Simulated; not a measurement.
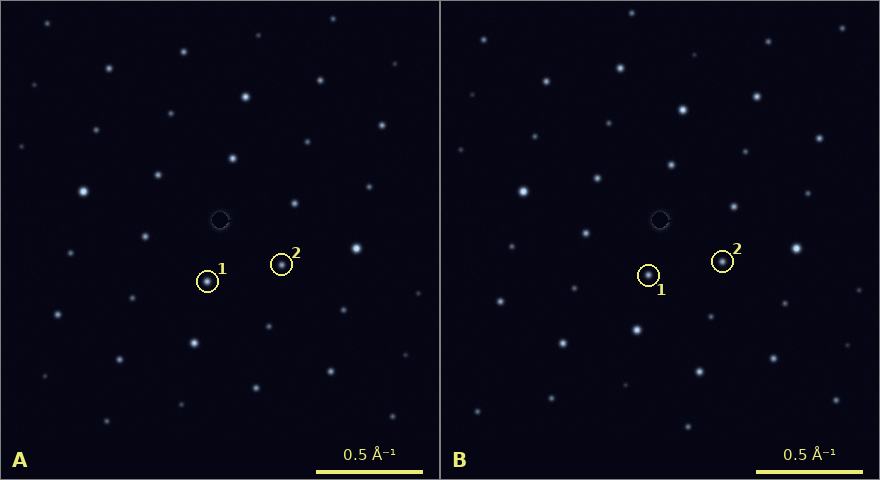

Kinematic electron diffraction patterns (200 kV, B = 0.5 Å², same scale) along [001] of the run's own cell, for the start and the end of one relaxation of Al2O5 with DFT PBE, scalar-relativistic, plane waves, PAW. k mesh 10×10×6. The start is a generated model structure, and the relaxation ends in the nearest stationary point of its symmetry, not necessarily the ground state. Spot 1 is -1 -1 0 and spot 2 is 0 -1 0 in both.

Start structure:

```
Al O
1.0
     5.35151   -1.50940   -0.43642
     5.35151    1.50940   -0.43642
    -5.23587    0.00000    6.00333
Al O
2 5
Direct
  0.39332 0.39332 0.66778
  0.60668 0.60668 0.33222
  0.60369 0.60369 0.97770
  0.39631 0.39631 0.02230
  0.00000 0.00000 0.00000
  0.14662 0.14662 0.48274
  0.85338 0.85338 0.51726
```

Q: Which pattern belongs to the start structure, and which to the relaxed one?

A: B is the start: its cell gives d(1) = 3.746 Å, d(2) = 2.800 Å and an angle of 68.1°. A is the relaxed structure, with d(1) = 3.350 Å (-10.6 %), d(2) = 2.753 Å (-1.7 %) and 65.7°.

Q: Name reflections whose intensity changes strongly on relaxation.

A: 3 2 0 goes from 35 to 13 % of the strongest spot.

Q: What did the relaxation do to the structure and the energy?

A: The volume changed by -3.1 % to 12.47 Å³ an atom; with the mean shift removed, the atoms moved by up to 0.16 Å relative to the cell; the space group stayed C2/m (No. 12); the free energy fell by 3.8 meV an atom. Relaxed cell: a = 5.491 Å, b = 5.491 Å, c = 8.629 Å, α = 138.00°, β = 138.00°, γ = 31.92°.

The PBE cell relaxation behind this (7 atoms in its input) took 5.4 min of wall time on 4 threads of Intel Xeon at 2.5 GHz (Skylake/Cascade Lake), with a peak memory of 0.65 GiB. Command: `dft run input.yaml --threads 4 --pin off --max-ram 12288MiB --backend cpu --events-out ev --progress --plain --runs-dir out`. The host was shared with other jobs. The program was a development build.
